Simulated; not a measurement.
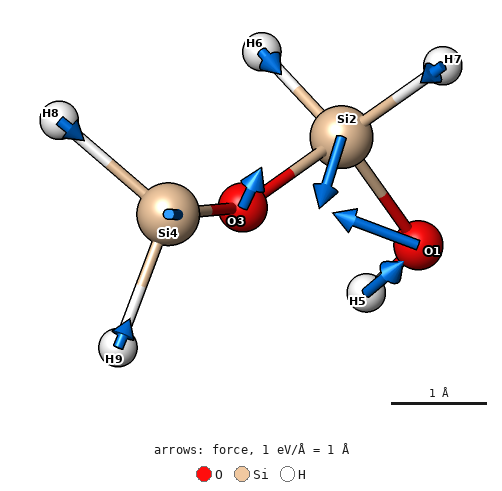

Starting geometry of Si2H5O2 (multiplicity 2) with the computed forces as blue arrows. The picture is a ball-and-stick view, seen from a free direction.

The start comes from PBE-D4/def2-SVP.

Method: UKS PBE0-D4/def2-TZVP.

Input file:
```yaml
crystal:
  periodic: [false, false, false]
  atoms:
    - {symbol: O, position_ang: [-2.003185, 1.016473, 0.616603]}
    - {symbol: Si, position_ang: [-0.402868, 1.074671, 0.145919]}
    - {symbol: O, position_ang: [0.179989, -0.462397, -0.155352]}
    - {symbol: Si, position_ang: [1.161152, -1.527341, -0.993101]}
    - {symbol: H, position_ang: [-2.170795, 0.611402, 1.484816]}
    - {symbol: H, position_ang: [0.460500, 1.665702, 1.227395]}
    - {symbol: H, position_ang: [-0.386747, 1.893846, -1.106019]}
    - {symbol: H, position_ang: [2.590870, -1.391550, -0.512010]}
    - {symbol: H, position_ang: [0.659683, -2.927005, -0.725352]}
basis:
  gaussian: {orbitals: def2-TZVP}
magnetization: {spin_polarized: true, initial_magnetization: 1}
hamiltonian: {xc: pbe0, dispersion: d4}
relax: {f_tol: 0.005, max_steps: 150}
```

Command:
```bash
dft run in.yaml --threads 2 --pin off --events-out ev --progress --plain --max-ram 32768MiB --backend cpu
```

What follows when this structure is relaxed?

It isn't relaxed: the largest force vector, on O1, is 0.98 eV/Å. The final displacements have little in common with the starting forces (cosine between the two patterns 0.24). The atom that moves furthest after the best rigid fit is O3 (0.69 Å). Largest moves by element: O 0.69 Å, H 0.68 Å, Si 0.14 Å. Near-neighbour distances that change, for instance: Si2–O3 1.671 → 1.634 Å, O1–Si2 1.669 → 1.638 Å, Si4–H8 1.515 → 1.490 Å, Si2–H6 1.505 → 1.482 Å. Bond angles that change, for instance: Si2–O3–Si4 151.7° → 146.2°, Si2–O1–H5 115.6° → 118.4°. Among other motions, groups turn about Si2–O3 by about 95°, O3–Si4 by about 95°. After 25 accepted moves (26 points after the start) the energy has fallen by 10.0 kJ/mol. The largest force component goes from 0.88 to 0.003 eV/Å. The line search rejected the trial step at point 7 of the run, counted from 0. The run took roughly 4 core-minutes on a shared host.
